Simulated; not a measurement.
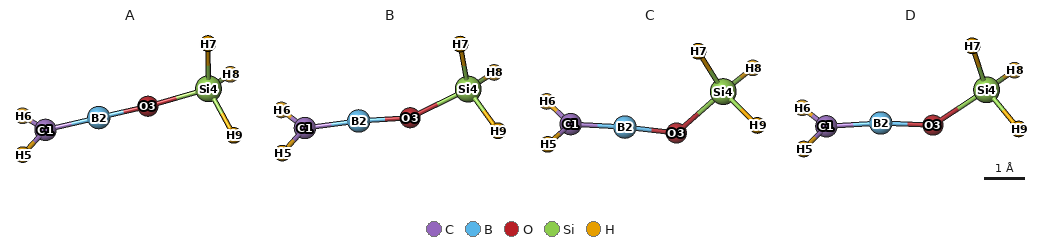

4 geometries from one relaxation of CH$_{5}$BOSi, in shuffled order. A ball-and-stick model, seen from a free direction.

The run prepares the start of a later molecular dynamics calculation, from a guessed geometry.

Level of theory: UKS r2SCAN-D4/STO-3G. (collinear spin; force threshold 0.02 eV/Å; at most 40 steps)

Order the frames from highest to lowest energy.

Answer. A, B, D, C. They are steps 0, 5, 8, 14, at +39.3 kJ/mol, +19.2 kJ/mol, +8.69 kJ/mol relative to the last. O3 moves most after the best rigid fit: 0.85 Å. By element the largest moves are O 0.85 Å, H 0.79 Å, B 0.33 Å, C 0.22 Å, Si 0.16 Å. Among the contacts that change: O3–Si4 1.613 → 1.731 Å, B2–O3 1.282 → 1.310 Å, C1–B2 1.390 → 1.369 Å, Si4–H7 1.466 → 1.449 Å. Bond angles that change, for instance: B2–O3–Si4 175.9° → 124.2°, C1–B2–O3 179.8° → 175.8°, H8–Si4–H9 113.5° → 110.6°. The energy falls by 39.3 kJ/mol in 11 accepted moves (14 points after the start). The largest force component goes from 2 to 0.012 eV/Å. The line search rejected the trial steps at points 2, 7, 12 of the run, counted from 0.

Limits of the set-up: STO-3G is a minimal basis, so the numbers are rough.

Run time: the r2SCAN-D4/STO-3G relaxation behind this (9 atoms in its input) took 1.7 min of wall time on one thread of Arm Neoverse N1, with a peak memory of 0.2 GiB. The command was `dft run input.yaml --threads 1 --pin off --max-ram 2048MiB --backend cpu --events-out ev --progress --plain --runs-dir out`. The host was shared, and the program was a development build.
